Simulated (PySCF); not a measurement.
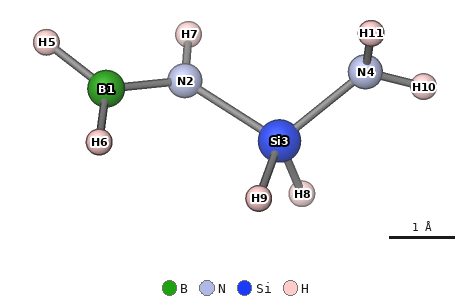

Figure 1. The structure as given in the input (ball-and-stick view, seen at a tilt; atoms are numbered from 1 in the order of the input). Bond lengths as drawn: B–H 1.21 Å, B–N 1.40 Å, H–N 1.01 to 1.02 Å, H–Si 1.49 Å and N–Si 1.72 to 1.76 Å.

BSiN$_{2}$H$_{7}$: excited-state calculation

System: BSiN$_{2}$H$_{7}$, SMILES BN[SiH2]N.
Method: TDDFT CAM-B3LYP/def2-SVPD, vertical, gas phase, core orbitals frozen in the response (PySCF 2.14.0).

The geometry comes from this level: PBE0-D3(BJ)/def2-SVP.

### Input
```
{"job": {"kind": "uv", "xc": "CAM-B3LYP", "basis": "def2-SVPD", "ip": true}, "charge": 0, "multiplicity": 1}
B      2.043274     0.141229    -0.485978
N      0.876316     0.234783     0.283384
Si    -0.647944    -0.607242     0.028421
N     -1.938371     0.533155     0.047023
H      3.020739     0.785849    -0.175205
H      2.057001    -0.582839    -1.456557
H      0.899088     0.866168     1.080684
H     -0.954927    -1.544618     1.150404
H     -0.442256    -1.371567    -1.236211
H     -2.824057     0.295326     0.476068
H     -2.052254     1.222810    -0.686576
```

The first line tells a small driver script what to run in PySCF; the rest is the geometry in Å.

Hardware: 1 CPU thread, shared host.

Launch command:
```bash
OMP_NUM_THREADS=1 python <driver script> task.json out
```

### The program's output
```
coarse grid: 9176 points
cycle   1  E = -427.7880659507  dE =  1.157e-01  |g| = 4.716e-01  |ddm| = 4.418e+00
cycle   2  E = -427.7844017923  dE =  3.664e-03  |g| = 5.121e-01  |ddm| = 1.218e+00
cycle   3  E = -427.8396886958  dE = -5.529e-02  |g| = 4.276e-02  |ddm| = 5.864e-01
cycle   4  E = -427.8401586105  dE = -4.699e-04  |g| = 1.605e-02  |ddm| = 9.344e-02
cycle   5  E = -427.8402200182  dE = -6.141e-05  |g| = 5.588e-03  |ddm| = 3.131e-02
cycle   6  E = -427.8402264815  dE = -6.463e-06  |g| = 1.677e-03  |ddm| = 6.600e-03
final grid: 82728 points
cycle   7  E = -427.8928740408  dE = -1.356e-05  |g| = 3.465e-03  |ddm| = 3.420e-02
cycle   8  E = -427.8928731575  dE =  8.832e-07  |g| = 4.145e-03  |ddm| = 1.089e-02
cycle   9  E = -427.8928767839  dE = -3.626e-06  |g| = 1.260e-04  |ddm| = 4.733e-03
cycle  10  E = -427.8928767897  dE = -5.737e-09  |g| = 7.093e-05  |ddm| = 5.976e-04
cycle  11  E = -427.8928767912  dE = -1.552e-09  |g| = 1.232e-05  |ddm| = 1.660e-04
cycle  12  E = -427.8928767912  dE = -3.752e-11  |g| = 8.908e-06  |ddm| = 3.630e-05
```

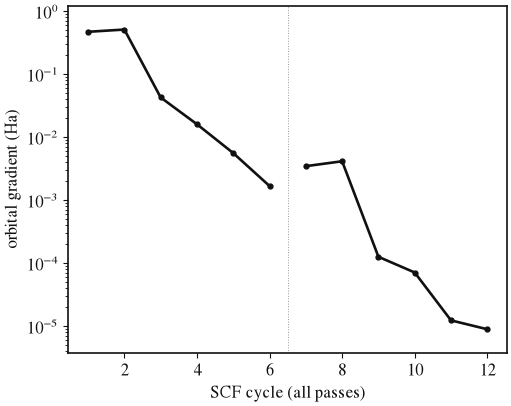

Figure 2. Convergence of the self-consistent field: orbital gradient against the SCF cycle. The dotted line marks the change from a coarse to the final integration grid. The first 6 cycles use a coarse grid, the final grid takes over at cycle 7, and the field converges after 12 cycles in all.

```
converged SCF energy = -427.8928767912

Static polarisability (au): isotropic 58.465, principal 50.335 55.079 69.980

Singlet excitations
state   eV       nm        f      main configurations
  1   6.6617    186.1   0.03744   H->L 0.61, H->L+1 0.25
  2   6.8408    181.2   0.00091   H-2->L 0.40, H-2->L+1 0.33, H-1->L 0.09
  3   7.4301    166.9   0.04468   H->L+1 0.58, H->L 0.20
  4   7.7222    160.6   0.11068   H->L+2 0.49, H-1->L 0.11, H->L+3 0.10
  5   7.8913    157.1   0.17348   H-1->L+1 0.35, H-1->L 0.27, H-2->L+1 0.08
  6   7.9893    155.2   0.02479   H-1->L 0.33, H-1->L+1 0.26
  7   8.2694    149.9   0.01731   H->L+4 0.21, H-1->L+2 0.16, H->L+5 0.15
  8   8.3226    149.0   0.00838   H->L+3 0.39, H->L+4 0.19, H-1->L+2 0.09
  9   8.4299    147.1   0.01210   H-1->L+2 0.26, H-2->L+1 0.22, H-2->L+2 0.19
 10   8.5043    145.8   0.01488   H-2->L+2 0.21, H->L+7 0.16, H-2->L+1 0.11

Triplet excitations (Tamm-Dancoff, eV): 6.1360 6.2057 6.2823 7.2047
Vertical ionisation energy (delta-SCF) = 10.0608 eV
```

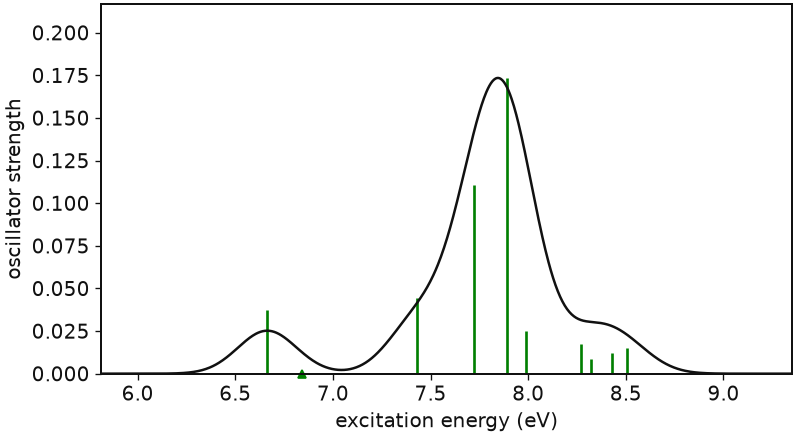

Figure 3. Computed excitations as sticks (degenerate states added up, dark ones marked on the axis), with a Gaussian envelope of 0.35 eV full width at half maximum, scaled to the tallest. Of the 10 states the lowest lies at 6.66 eV (f = 0.037); the strongest line is at 7.89 eV, or 157 nm (f = 0.173).

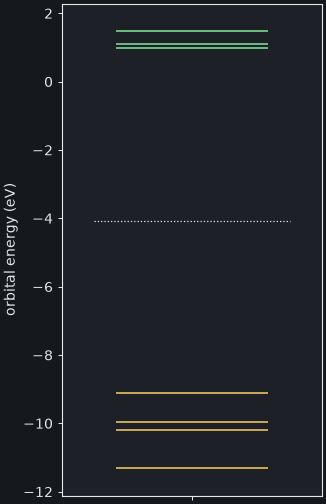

Figure 4. Orbital energies near the frontier; the dotted line parts filled from empty levels, and levels within 0.02 eV of each other stand side by side. Highest filled −9.12 eV, lowest empty 0.97 eV, 10.09 eV apart.

### Results in brief

```tsv
quantity	value
outcome	converged
total energy	−427.892877 hartree
HOMO	−9.12 eV
LUMO	0.97 eV
dipole moment	2.34 D
mean polarisability	58.46 a.u.
vertical ionisation energy	10.06 eV
lowest singlet excitation	6.66 eV
wall time	84 s
peak memory	0.67 GiB
```

Hardware: one thread of Arm Neoverse V1. The machine was shared with other jobs.
